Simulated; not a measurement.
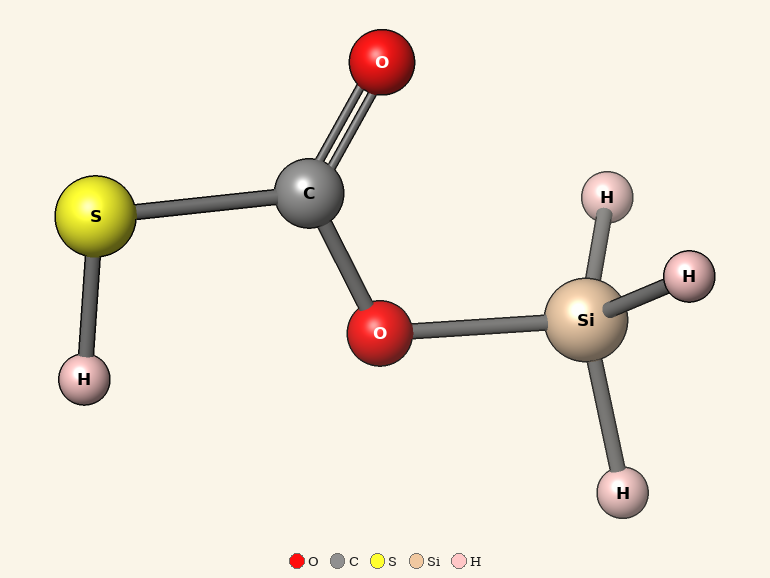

Depth is shown by fading: the farther an atom, the more it takes the colour of the background. Computed geometry: PBE0-D4/def2-TZVP optimisation. No frequency run is at hand to confirm it as a minimum.

Which symmetry elements does this geometry have?

Answer. It has 1 mirror plane, so the point group is Cs. The group has 2 operations. The geometry is achiral, and symmetry allows a dipole moment.

A run of the PBE0-D4/def2-TZVP relaxation behind this (9 atoms in its input) took 23 s of wall time on 4 threads of Arm Neoverse V2. The host was shared with other jobs. The program was a development build.
